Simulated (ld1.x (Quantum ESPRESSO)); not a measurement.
**Au: generating and testing an RRKJ potential**

Aim: build the potential from the settings below, then test how well it stands in for the atom: other configurations, scattering, ghost states and the plane-wave cutoff that it needs.

The numbers are computed with ld1.x (Quantum ESPRESSO) 7.5 (LDA (PZ), scalar-relativistic, spin-unpolarised reference atom).

## Step 1: The design

Typed settings, in words:

```
element                 : gold (Au, Z = 79)
type                    : norm-conserving RRKJ (Kleinman–Bylander form)
frozen core             : [Kr] 4d10
valence charge          : 33
reference configuration : 4f14 5s2 5p6 5d8 6s0 6p0 (charge +3)
partial waves           : 5s (bound): rc 1.35 bohr; 5p (bound): rc 1.80 bohr; 5d (bound): rc 2.00 bohr; 4f (bound): rc 0.55 bohr
local potential         : the f channel
core correction         : not asked for
```

The nodes and maxima of the atom's own shells, from an earlier all-electron run, set the scale for the radii.

All-electron outer shells of the reference configuration (LDA (PZ), scalar-relativistic, ld1.x):

| shell | level (eV) | outermost node (bohr) | outermost maximum (bohr) |
| --- | --- | --- | --- |
| 4p | -582.47 | 0.22 | 0.40 |
| 4d | -362.57 | 0.20 | 0.41 |
| 5s | -145.08 | 0.48 | 0.84 |
| 4f | -118.25 | – | 0.37 |
| 5p | -95.98 | 0.52 | 0.94 |
| 5d | -40.92 | 0.56 | 1.18 |
| 6s | -33.69 | 1.09 | 2.05 |
| 6p | -23.84 | 1.27 | 2.47 |

## Step 2: Generating the potential

Input file Au.in:

```
 &input
   title='Au', zed=79., rel=1, dft='PZ', iswitch=3,
   config='[Xe] 4f14 5d8 6s0 6p0',
   nld=4, rlderiv=2.20, eminld=-13.0, emaxld=5.0, deld=0.04
 /
 &inputp
   pseudotype=2, tm=.false., lloc=3,
   nlcc=.false.,
   file_pseudopw='Au.UPF', file_wfcaegen='ae.wfc', file_wfcncgen='nc.wfc', file_beta='beta', file_chi='chi'
 /
4
5S  1  0   2.00   0.00  1.35  1.35  0.0
5P  2  1   6.00   0.00  1.80  1.80  0.0
5D  3  2   8.00   0.00  2.00  2.00  0.0
4F  4  3  14.00   0.00  0.55  0.55  0.0
 &test
   configts(1)='4f14 5s2 5p6 5d8 6s0 6p0'
 /
```

Run with:

```
$ ld1.x < Au.in > Au.out
```

The output, Au.out (without the banner and most projector matrices):

```text
     Program LD1 v.7.5
     --------------------------- All-electron run ----------------------------

     Au
     scalar relativistic calculation

     atomic number is 79.00
     dft =PZ   lsd =0 sic =0 latt =0  beta=0.20 tr2=1.0E-14
     Exchange-correlation= PZ
                           (   1   1   0   0   0   0   0)
     mesh =1279 r(mesh) = 100.03820 a.u. xmin = -7.00 dx = 0.01250
     1 Ry =  13.60569312 eV, c = 137.03599908

     n l     nl                  e(Ry)          e(Ha)          e(eV)
     1 0     1S 1( 2.00)     -5935.7860     -2967.8930    -80760.4826
     2 0     2S 1( 2.00)     -1049.6240      -524.8120    -14280.8620
     2 1     2P 1( 6.00)      -908.0203      -454.0101    -12354.2450
     3 0     3S 1( 2.00)      -249.7762      -124.8881     -3398.3779
     3 1     3P 1( 6.00)      -208.7152      -104.3576     -2839.7150
     4 0     4S 1( 2.00)       -56.2773       -28.1387      -765.6917
     4 1     4P 1( 6.00)       -42.8104       -21.4052      -582.4656
     3 2     3D 1(10.00)      -164.8102       -82.4051     -2242.3567
     5 0     5S 1( 2.00)       -10.6634        -5.3317      -145.0832
     5 1     5P 1( 6.00)        -7.0543        -3.5272       -95.9790
     4 2     4D 1(10.00)       -26.6485       -13.3243      -362.5718
     4 3     4F 1(14.00)        -8.6915        -4.3458      -118.2543
     5 2     5D 1( 8.00)        -3.0073        -1.5037       -40.9168
     6 0     6S 1( 0.00)        -2.4765        -1.2382       -33.6940
     6 1     6P 1( 0.00)        -1.7522        -0.8761       -23.8403

     final scf error:  6.8E-15 reached in  36 iterations

     Etot =  -37997.930679 Ry,  -18998.965339 Ha, -516988.184127 eV

     Ekin =   42516.150938 Ry,   21258.075469 Ha,  578461.702431 eV
     Encl =  -94376.378595 Ry,  -47188.189298 Ha,-1284056.045230 eV
     Eh   =   14563.489503 Ry,    7281.744752 Ha,  198146.368980 eV
     Exc  =    -701.192524 Ry,    -350.596262 Ha,   -9540.210308 eV

     normalization and overlap integrals

     s(1S/1S) =  1.000000  <r> =   0.0169  <r2> =    0.0004  r(max) =   0.0104
     s(2S/2S) =  1.000000  <r> =   0.0712  <r2> =    0.0060  r(max) =   0.0604
     s(2P/2P) =  1.000000  <r> =   0.0643  <r2> =    0.0050  r(max) =   0.0501
     s(3S/3S) =  1.000000  <r> =   0.1840  <r2> =    0.0387  r(max) =   0.1704
     s(3P/3P) =  1.000000  <r> =   0.1852  <r2> =    0.0398  r(max) =   0.1683
     s(4S/4S) =  1.000000  <r> =   0.4073  <r2> =    0.1872  r(max) =   0.3841
     s(4P/4P) =  1.000000  <r> =   0.4338  <r2> =    0.2139  r(max) =   0.4038
     s(3D/3D) =  1.000000  <r> =   0.1677  <r2> =    0.0329  r(max) =   0.1378
     s(5S/5S) =  1.000000  <r> =   0.9226  <r2> =    0.9546  r(max) =   0.8441
     s(5P/5P) =  1.000000  <r> =   1.0611  <r2> =    1.2714  r(max) =   0.9446
     s(4D/4D) =  1.000000  <r> =   0.4586  <r2> =    0.2431  r(max) =   0.4088
     s(4F/4F) =  1.000000  <r> =   0.4982  <r2> =    0.3008  r(max) =   0.3746
     s(5D/5D) =  1.000000  <r> =   1.4356  <r2> =    2.3840  r(max) =   1.1830
     s(6S/6S) =  1.000000  <r> =   2.2620  <r2> =    5.7055  r(max) =   2.0504
     s(6P/6P) =  1.000000  <r> =   2.7516  <r2> =    8.4566  r(max) =   2.4733

     ------------------------ End of All-electron run ------------------------

     --------------------- Generating NC pseudopotential ---------------------

      Generating local pot.: lloc=3, matching radius rcloc =   0.5500

      Wfc   5S  rcut= 1.357  Estimated cut-off energy=       72.81 Ry
      This function has    0 nodes for 0 < r <    1.357

      Wfc   5P  rcut= 1.787  Estimated cut-off energy=       58.40 Ry
      This function has    0 nodes for 0 < r <    1.787

      Wfc   5D  rcut= 2.025  Estimated cut-off energy=       57.93 Ry
      This function has    0 nodes for 0 < r <    2.025

     ------------------- End of pseudopotential generation -------------------

     [... the all-electron block is printed once more ...]


     Computing logarithmic derivative in   2.19640

       Warning: n=3, l=1 expected 1 nodes, found 3
       Setting wfc to zero for this iteration
       (This warning will only be printed once per wavefunction)

     Computing logarithmic derivative in   2.19640
     Computing the partial wave expansion
     R is outside the sphere for l=    0 j= 0.00
     R is outside the sphere for l=    1 j= 0.00
     R is outside the sphere for l=    2 j= 0.00
       no projector for channel:   3

     ---------------------- Testing the pseudopotential ----------------------

     Au
     scalar relativistic calculation

     atomic number is 79.00   valence charge is 33.00
     dft =PZ   lsd =0 sic =0 latt =0  beta=0.20 tr2=1.0E-14
     mesh =1279 r(mesh) = 100.03820 xmin = -7.00 dx = 0.01250

     n l     nl             e AE (Ry)        e PS (Ry)    De AE-PS (Ry)
     4 3     4F   1(14.00)       -8.69153       -8.69035       -0.00119
     1 0     5S   1( 2.00)      -10.66342      -10.66341       -0.00001
     2 1     5P   1( 6.00)       -7.05433       -7.05433       -0.00000
     3 2     5D   1( 8.00)       -3.00733       -3.00733        0.00000
     2 0     6S   1( 0.00)       -2.47646       -2.50354        0.02708  !
     3 1     6P   1( 0.00)       -1.75223       -1.75223        0.00000

     eps = 5.3E-15  iter = 24

     Etot =  -37997.930679 Ry,  -18998.965339 Ha, -516988.184127 eV
     Etotps = -1144.104992 Ry,    -572.052496 Ha,  -15566.341421 eV

     Ekin =    1380.625097 Ry,     690.312549 Ha,   18784.361390 eV
     Encl =   -3499.124636 Ry,   -1749.562318 Ha,  -47608.015996 eV
     Ehrt =     958.198099 Ry,     479.099050 Ha,   13036.949290 eV
     Ecxc =     -73.584545 Ry,     -36.792273 Ha,   -1001.168743 eV
     Epseu=      89.780993 Ry,      44.890496 Ha,    1221.532639 eV

     ---------------------- End of pseudopotential test ----------------------
```

It took 2.9 s on 1 thread, shared host. This counts the later configuration tests of the new file too.

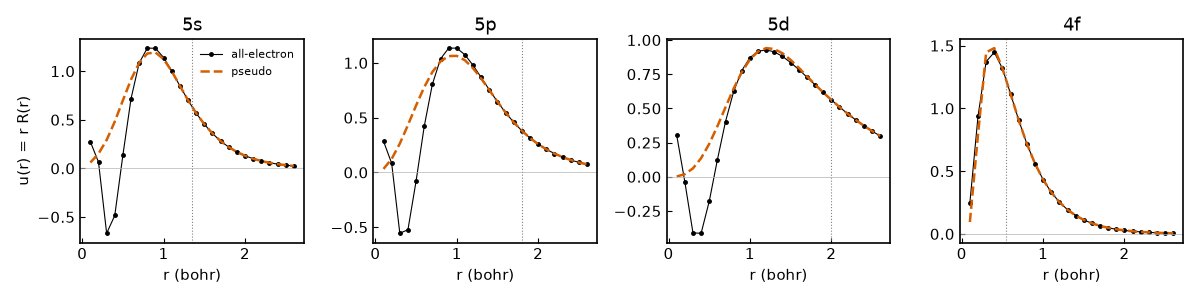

Bound waves of the atom and their pseudo partners (5s, 5p, 5d, 4f), with the matching radii dotted. The curves join 26 sampled radii, too few to resolve the innermost nodes.

(Continued in part 2 of 2.)
